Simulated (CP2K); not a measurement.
# C3H3F2N (SMILES FC1(F)CC=N1): PM6

What is the energy difference between two shapes of C3H3F2N at PM6? The job is set up through an ASE script.

Program for the calculation: CP2K 2026.2.

3 further runs of the same task are left out: 2 that didn't finish, 1 set aside as unsound or not needed.

### Step 1. The structure to begin with

C3H3F2N: 9 atoms, total charge 0, spin state singlet. SMILES: `FC1(F)CC=N1`. The shape is that of a GFN2-xTB optimisation.

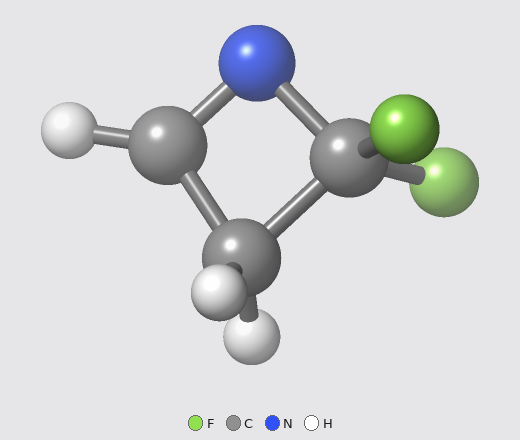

Viewed from a chosen angle; fluorine green, carbon grey, nitrogen blue, hydrogen white.

### Step 2. Energy and forces at PM6

Input file run.py:

```python
import numpy as np
from ase import Atoms
from ase.calculators.cp2k import CP2K

atoms = Atoms(['F', 'C', 'F', 'C', 'C', 'N', 'H', 'H', 'H'],
              positions=[(1.689900, -0.986920, 0.485970),
                         (0.915030, -0.074210, -0.124750),
                         (1.562300, 0.283140, -1.246770),
                         (-0.576180, -0.459520, -0.294760),
                         (-0.721570, 0.735040, 0.595320),
                         (0.510870, 1.049950, 0.730870),
                         (-0.851640, -1.422350, 0.130820),
                         (-0.961760, -0.362150, -1.307630),
                         (-1.566950, 1.237010, 1.030930)])
atoms.set_cell([19.3, 18.7, 18.3])
atoms.center()
template = """
&FORCE_EVAL
  METHOD Quickstep
  &DFT
    &QS
      METHOD PM6
      EPS_DEFAULT 1.0E-10
      &SE
        &COULOMB
          CUTOFF [angstrom] 50
          RC_RANGE [angstrom] 0
        &END COULOMB
        &EXCHANGE
          CUTOFF [angstrom] 50
          RC_RANGE [angstrom] 0
        &END EXCHANGE
      &END SE
    &END QS
    &POISSON
      PERIODIC NONE
      POISSON_SOLVER ANALYTIC
    &END POISSON
    &SCF
      SCF_GUESS ATOMIC
      EPS_SCF 1.0E-07
      MAX_SCF 50
      &OT
        MINIMIZER DIIS
        PRECONDITIONER FULL_ALL
      &END OT
      &OUTER_SCF
        EPS_SCF 1.0E-07
        MAX_SCF 10
      &END OUTER_SCF
    &END SCF
    &PRINT
      &MOMENTS
        PERIODIC F
        REFERENCE COM
        MAX_MOMENT 1
      &END MOMENTS
      &MO_CUBES
        NLUMO 3
        NHOMO -1
        WRITE_CUBE F
      &END MO_CUBES
      &HIRSHFELD OFF
      &END HIRSHFELD
    &END PRINT
  &END DFT
  &SUBSYS
  &END SUBSYS
&END FORCE_EVAL
"""
calc = CP2K(command="cp2k.psmp -s", label="qs", inp=template, basis_set=None, basis_set_file=None, potential_file=None, pseudo_potential=None, xc=None, cutoff=None, max_scf=None, charge=None, uks=False,
            force_eval_method=None, print_level="LOW", poisson_solver=None, stress_tensor=False)
atoms.calc = calc
print("E / eV:", round(atoms.get_potential_energy(), 6))
forces = atoms.get_forces()
print(np.array2string(forces, precision=5, suppress_small=True))
print("largest force / (eV/A): %.4f" % np.linalg.norm(forces, axis=1).max())
```

On the command line:

```
$ OMP_NUM_THREADS=1 python run.py
```

Standard output:

```text
E / eV: -1528.202064
[[ 0.16893  0.19242 -0.41819]
 [ 1.68698 -1.25839 -1.04334]
 [ 0.21637 -0.3234   0.28691]
 [-0.38637 -0.68773 -0.47794]
 [-2.80409  0.80731  0.8119 ]
 [ 2.13421  1.88868  1.22118]
 [-0.281   -0.32219 -0.04176]
 [-0.29601 -0.15852 -0.26873]
 [-0.43902 -0.13818 -0.07001]]
largest force / (eV/A): 3.1005
```

qs.out, cut to the lines that bear on the results:

```text
CP2K| version string:                                       CP2K version 2026.2
[...]
 GLOBAL| Method name                                                        CP2K
[...]
 GLOBAL| Run type                                                   ENERGY_FORCE
[...]
 *** WARNING in qs_kind_types.F:2264 :: Information provided in the input ***
 *** file regarding BASIS for KIND <F> will be ignored!                   ***
 *** WARNING in qs_kind_types.F:2264 :: Information provided in the input ***
 *** file regarding BASIS for KIND <C> will be ignored!                   ***
 *** WARNING in qs_kind_types.F:2264 :: Information provided in the input ***
 *** file regarding BASIS for KIND <N> will be ignored!                   ***
 *** WARNING in qs_kind_types.F:2264 :: Information provided in the input ***
 *** file regarding BASIS for KIND <H> will be ignored!                   ***
[...]
  *** SCF run converged in    11 steps ***
[...]
 SE_DIPOLE| Moment [Debye]          3.65578850       1.22053343       0.62002604
 SE_DIPOLE| Derivative [a.u.]       0.00000000       0.00000000       0.00000000
 *** WARNING in qs_scf_post_se.F:140 :: Printing of MO cube files not ***
 *** implemented for Semi-Empirical method.                           ***
 ENERGY| Total FORCE_EVAL ( QS ) energy [hartree]            -56.160394920346349
[...]
```

It took 2.2 s on 1 thread of Arm Neoverse N1, shared host; peak memory 0.14 GiB.

### Step 3. The distorted shape, same level

Input file cp2k_ase.py:

```python
import numpy as np
from ase import Atoms
from ase.calculators.cp2k import CP2K

atoms = Atoms(['F', 'C', 'F', 'C', 'C', 'N', 'H', 'H', 'H'],
              positions=[(1.708146, -0.900460, 0.594449),
                         (0.837189, 0.008221, -0.200671),
                         (1.623156, 0.359723, -1.278760),
                         (-0.458736, -0.439424, -0.362274),
                         (-0.956122, 0.806163, 0.529393),
                         (0.432717, 1.068649, 0.622512),
                         (-0.933458, -1.422864, 0.153298),
                         (-1.049239, -0.343033, -1.218453),
                         (-1.559544, 1.234447, 1.043679)])
atoms.set_cell([19.3, 18.7, 18.3])
atoms.center()
cp2k_input = """
&FORCE_EVAL
 METHOD QS
 &DFT
  CHARGE 0
  MULTIPLICITY 1
  &QS
   METHOD PM6
   EPS_DEFAULT 1.0E-10
   &SE
    &COULOMB
     CUTOFF [angstrom] 50
     RC_RANGE [angstrom] 0
    &END COULOMB
    &EXCHANGE
     CUTOFF [angstrom] 50
     RC_RANGE [angstrom] 0
    &END EXCHANGE
   &END SE
  &END QS
  # isolated system
  &POISSON
   PERIODIC NONE
   POISSON_SOLVER ANALYTIC
  &END POISSON
  &SCF
   SCF_GUESS ATOMIC
   EPS_SCF 1.0E-07
   MAX_SCF 50
   &OT ON
    MINIMIZER DIIS
    PRECONDITIONER FULL_ALL
   &END OT
   &OUTER_SCF
    EPS_SCF 1.0E-07
    MAX_SCF 10
   &END OUTER_SCF
  &END SCF
  # extra output
  &PRINT
   &MOMENTS
    PERIODIC F
    REFERENCE COM
    MAX_MOMENT 1
   &END MOMENTS
   &MO_CUBES
    NLUMO 3
    NHOMO -1
    WRITE_CUBE F
   &END MO_CUBES
   &HIRSHFELD OFF
   &END HIRSHFELD
  &END PRINT
 &END DFT
 # structure
 &SUBSYS
 &END SUBSYS
&END FORCE_EVAL
"""
cp2k = CP2K(command="cp2k.psmp -s", label="molecule", inp=cp2k_input, basis_set=None, basis_set_file=None, potential_file=None, pseudo_potential=None, xc=None, cutoff=None, max_scf=None, charge=None, uks=False,
            force_eval_method=None, print_level="LOW", poisson_solver=None, stress_tensor=False)
atoms.calc = cp2k
print("E / eV:", round(atoms.get_potential_energy(), 6))
forces = atoms.get_forces()
print(np.array2string(forces, precision=5, suppress_small=True))
print("largest force / (eV/A): %.4f" % np.linalg.norm(forces, axis=1).max())
```

On the command line:

```
$ OMP_NUM_THREADS=1 python cp2k_ase.py
```

Standard output:

```text
E / eV: -1525.682991
[[-1.83517  2.20841 -2.49754]
 [ 9.08309 -2.4314   0.03343]
 [-0.71478 -0.85455  1.46033]
 [-9.46466 -3.08622  1.42403]
 [10.29302 -2.47402 -2.00937]
 [-4.35092  3.94045  2.58349]
 [ 1.43202  1.3277  -0.95752]
 [-0.29595 -0.46683 -2.05209]
 [-4.14664  1.83646  2.01524]]
largest force / (eV/A): 10.7752
```

molecule.out, cut to the lines that bear on the results:

```text
CP2K| version string:                                       CP2K version 2026.2
[...]
 GLOBAL| Method name                                                        CP2K
[...]
 GLOBAL| Run type                                                   ENERGY_FORCE
[...]
 *** WARNING in qs_kind_types.F:2264 :: Information provided in the input ***
 *** file regarding BASIS for KIND <F> will be ignored!                   ***
 *** WARNING in qs_kind_types.F:2264 :: Information provided in the input ***
 *** file regarding BASIS for KIND <C> will be ignored!                   ***
 *** WARNING in qs_kind_types.F:2264 :: Information provided in the input ***
 *** file regarding BASIS for KIND <N> will be ignored!                   ***
 *** WARNING in qs_kind_types.F:2264 :: Information provided in the input ***
 *** file regarding BASIS for KIND <H> will be ignored!                   ***
[...]
  *** SCF run converged in    15 steps ***
[...]
 SE_DIPOLE| Moment [Debye]          4.64825330       1.35374746       0.75322358
 SE_DIPOLE| Derivative [a.u.]       0.00000000       0.00000000       0.00000000
 *** WARNING in qs_scf_post_se.F:140 :: Printing of MO cube files not ***
 *** implemented for Semi-Empirical method.                           ***
 ENERGY| Total FORCE_EVAL ( QS ) energy [hartree]            -56.067820701818135
[...]
```

It took 2.2 s on 1 thread of Arm Neoverse N1, shared host; peak memory 0.14 GiB.

### Step 4. Summary of results

Level: PM6.

| quantity | value |
| --- | --- |
| first shape: total energy | -56.16039 Eh |
| first shape: dipole moment | 3.90 D |
| first shape: heat of formation | -47.1 kcal/mol |
| distorted shape: total energy | -56.06782 Eh |
| distorted shape: dipole moment | 4.90 D |
| distorted shape: heat of formation | 11.0 kcal/mol |
| energy change with the atoms displaced | 2.519 eV |

What this shows: With the atoms displaced the energy rises by 2.52 eV (58 kcal/mol). The first shape isn't relaxed at this level, so the change isn't measured from a minimum.
